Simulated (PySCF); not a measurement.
# Run report: C5H10OS, NMR shielding calculation

C5H10OS, SMILES O=S1CCCCC1, computed with GIAO wB97X/pcSseg-1 NMR shielding, non-relativistic, IEF-PCM methanol (PySCF 2.14.0).

The geometry comes from this level: GFN2-xTB. It belongs to a series of runs on one base structure; here: solvent methanol; wB97X/pcSseg-1; guess atom. Figures and captions count atoms from 1; the log counts them from 0 in places.

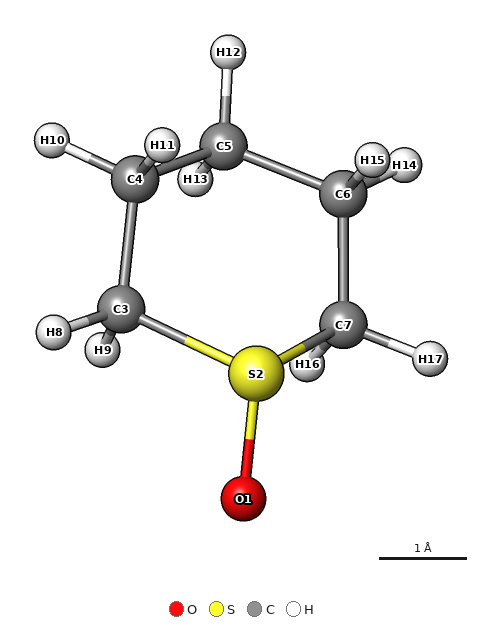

The input geometry (ball-and-stick view, seen at a tilt; atoms are numbered from 1 in the order of the input).

Results in brief

| quantity | value |
| --- | --- |
| outcome | converged |
| total energy | −669.817532 hartree |
| HOMO | −9.03 eV |
| LUMO | 3.13 eV |
| dipole moment | 5.77 D |
| isotropic shielding, O | 306.8 ppm |
| isotropic shielding, S | 194.4 ppm |
| isotropic shielding, C | 127.7 to 164.5 ppm |
| isotropic shielding, H | 28.4 to 30.5 ppm |
| hardware | 1 CPU thread, shared host |
| wall time | 35 s |
| peak memory | 1.1 GiB |

Remarks

Settings chosen away from the usual ones: solvent methanol; wB97X/pcSseg-1; guess atom.

Input
```
{"job": {"kind": "nmr", "xc": "wB97X", "basis": "pcSseg-1", "solvent": "methanol", "pop": true, "scf": {"guess": "atom"}}, "charge": 0, "multiplicity": 1}
O      2.944774     0.757665    -0.039904
S      1.633044     0.573015    -0.663087
C      0.417639     1.431988     0.439050
C     -0.994025     1.086362     0.006653
C     -1.312665    -0.388938     0.236510
C     -0.387696    -1.302782    -0.563476
C      1.064723    -1.118910    -0.168999
H      0.617844     2.498490     0.340059
H      0.628454     1.127792     1.463285
H     -1.706379     1.700852     0.562864
H     -1.108057     1.323225    -1.053946
H     -2.347631    -0.582683    -0.051200
H     -1.217565    -0.618547     1.300431
H     -0.680179    -2.343418    -0.402710
H     -0.495760    -1.088256    -1.629373
H      1.223079    -1.221150     0.903592
H      1.713401    -1.822674    -0.689660
```

The first line tells a small driver script what to run in PySCF; the rest is the geometry in Å.

Launch command:
```bash
OMP_NUM_THREADS=1 python <driver script> task.json out
```

Log
```
final grid: 132720 points
cycle   1  E = -669.5623914670  dE =  3.057e+00  |g| = 1.112e+00  |ddm| = 3.817e+00
cycle   2  E = -669.5875164666  dE = -2.512e-02  |g| = 1.120e+00  |ddm| = 1.788e+00
cycle   3  E = -669.8125379122  dE = -2.250e-01  |g| = 1.544e-01  |ddm| = 9.813e-01
cycle   4  E = -669.8169558946  dE = -4.418e-03  |g| = 4.700e-02  |ddm| = 1.538e-01
cycle   5  E = -669.8175144107  dE = -5.585e-04  |g| = 7.008e-03  |ddm| = 5.632e-02
cycle   6  E = -669.8175300772  dE = -1.567e-05  |g| = 1.561e-03  |ddm| = 1.461e-02
cycle   7  E = -669.8175314349  dE = -1.358e-06  |g| = 7.165e-04  |ddm| = 5.426e-03
cycle   8  E = -669.8175316771  dE = -2.422e-07  |g| = 2.010e-04  |ddm| = 2.164e-03
cycle   9  E = -669.8175317067  dE = -2.963e-08  |g| = 4.742e-05  |ddm| = 9.792e-04
cycle  10  E = -669.8175317086  dE = -1.876e-09  |g| = 1.482e-05  |ddm| = 2.367e-04
cycle  11  E = -669.8175317088  dE = -1.662e-10  |g| = 7.390e-06  |ddm| = 6.471e-05
converged SCF energy = -669.8175317088

GIAO shielding tensors (ppm)
atom      isotropic    diamagn.    paramagn.     s11        s22        s33       span
  0 O      306.817     397.893     -91.076    138.213    324.089    458.150    319.936
  1 S      194.370    1052.444    -858.073     34.152     73.695    475.265    441.112
  2 C      127.674     252.707    -125.033     93.759    127.052    162.210     68.451
  3 C      164.446     247.968     -83.522    156.086    159.720    177.532     21.446
  4 C      161.064     247.089     -86.025    156.098    160.522    166.574     10.476
  5 C      164.464     247.976     -83.512    156.102    159.749    177.541     21.439
  6 C      127.704     252.703    -124.999     93.825    127.084    162.203     68.378
  7 H       28.372      29.882      -1.510     24.885     27.137     33.093      8.209
  8 H       29.113      31.682      -2.569     26.771     27.743     32.826      6.055
  9 H       29.801      29.239       0.562     24.208     27.686     37.508     13.300
 10 H       30.405      30.386       0.019     26.782     28.560     35.873      9.091
 11 H       30.139      29.749       0.390     25.296     27.841     37.279     11.982
 12 H       30.462      31.163      -0.702     27.100     28.091     36.194      9.094
 13 H       29.803      29.245       0.559     24.209     27.689     37.512     13.303
 14 H       30.408      30.390       0.018     26.788     28.561     35.874      9.086
 15 H       29.114      31.682      -2.568     26.768     27.743     32.830      6.062
 16 H       28.373      29.883      -1.510     24.882     27.140     33.098      8.216
```

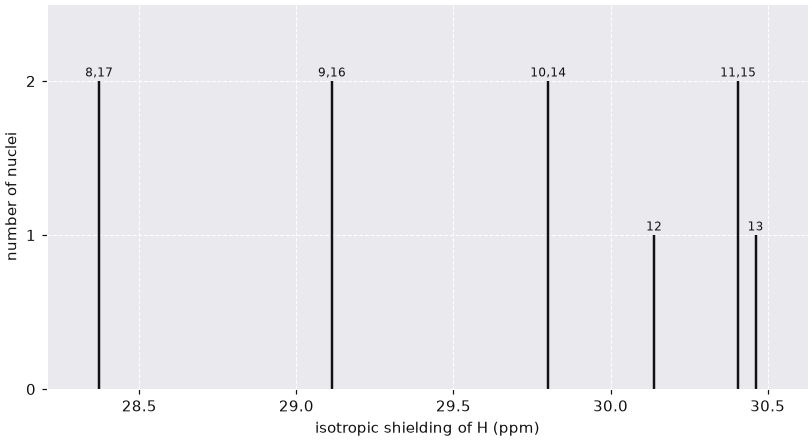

Isotropic shieldings of the hydrogen nuclei in this fixed geometry, labelled by atom number; shielding grows to the right, so chemical shift grows to the left. The least shielded is H8 (28.4 ppm), the most shielded H13 (30.5 ppm).

Hardware used: one thread of Arm Neoverse V1. The machine was shared with other jobs.
